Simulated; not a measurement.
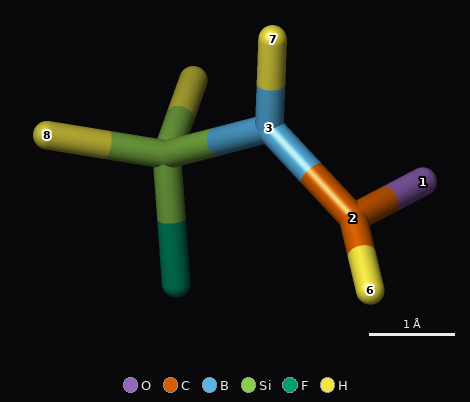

Fig. 1: The input geometry (stick view, seen at a tilt; atoms are numbered from 1 in the order of the input).

## Single-point calculation of CH₄BFOSi

System: CH₄BFOSi.
Method: MP2/DZP (Dunning-Hay), RHF.

The geometry comes from this level: PBE0-D4/def2-TZVP.

### Log
```
Functional definition: HF
  name "HF"
  exchange = exact_x
  correlation = 0
504 factors; integrals over basis functions are off by at most 4.0e-1 eV
mean field evaluation 1: about -14368.2919 eV, gradient 3.9e1 eV
mean field evaluation 2: about -14370.3840 eV, gradient 3.0e1 eV
mean field evaluation 4: about -14372.0243 eV, gradient 2.0e0 eV
mean field evaluation 8: about -14372.0387 eV, gradient 1.4e-6 eV
mean field -14372.03870383 eV, -528.1626806479 hartree, gradient 1.4e-6 eV, S^2 0.000000; 0 other end points of the search recorded, 0 dependent functions left out
9 core orbitals not correlated: weight in the atoms' cores, before any rotation towards them, 1.000 or more for the frozen orbitals, at most 0.000 for the correlated occupied ones
reference -14372.03870383 eV, -528.1626806479 hartree; 14, 14 occupied and 80, 80 virtual orbitals, 504 factors
second order -17.39344893 eV of doubles, -0.00000000 eV of singles
Total energy: -14389.43215276 eV, -528.8018781063 hartree
```

The run was set up as follows.

### Input file
```yaml
crystal:
  periodic: [false, false, false]
  atoms:
    - {symbol: O, position_ang: [-0.789500, 0.780400, 1.703800]}
    - {symbol: C, position_ang: [-0.128300, 1.442100, 0.910400]}
    - {symbol: B, position_ang: [0.628100, 0.188700, 0.495800]}
    - {symbol: Si, position_ang: [-0.077200, -1.007600, -0.945000]}
    - {symbol: F, position_ang: [-1.360800, -0.349200, -1.659700]}
    - {symbol: H, position_ang: [-0.262400, 2.525000, 0.778500]}
    - {symbol: H, position_ang: [1.608700, -0.084900, 1.121700]}
    - {symbol: H, position_ang: [0.964000, -1.202600, -1.991900]}
    - {symbol: H, position_ang: [-0.494200, -2.338100, -0.430900]}
basis:
  gaussian:
    orbitals: DZP__Dunning-Hay_.json
    fitting:
      mean_field: def2-universal-jkfit
correlation:
  method: mp2
accuracy: low
```

Launched with:
```bash
dft run molecule.yaml --threads 1 --pin off --max-ram 2610MiB --events-out events.jsonl --progress --plain --runs-dir runs
```

### Results in brief

| quantity | value |
| --- | --- |
| outcome | converged |
| total energy | −528.801878 hartree |
| SCF energy | −528.162681 hartree |
| MP2 energy | −528.801878 hartree |
| correlation energy | −0.639197 hartree |
| basis functions | 103 |
| SCF solution under orbital rotations | stable |
| hardware | 1 thread of Arm Neoverse V1, 24 GiB of memory available, shared host |
| wall time | 1 s |
| peak memory | 0.28 GiB |

The input asks for low accuracy.
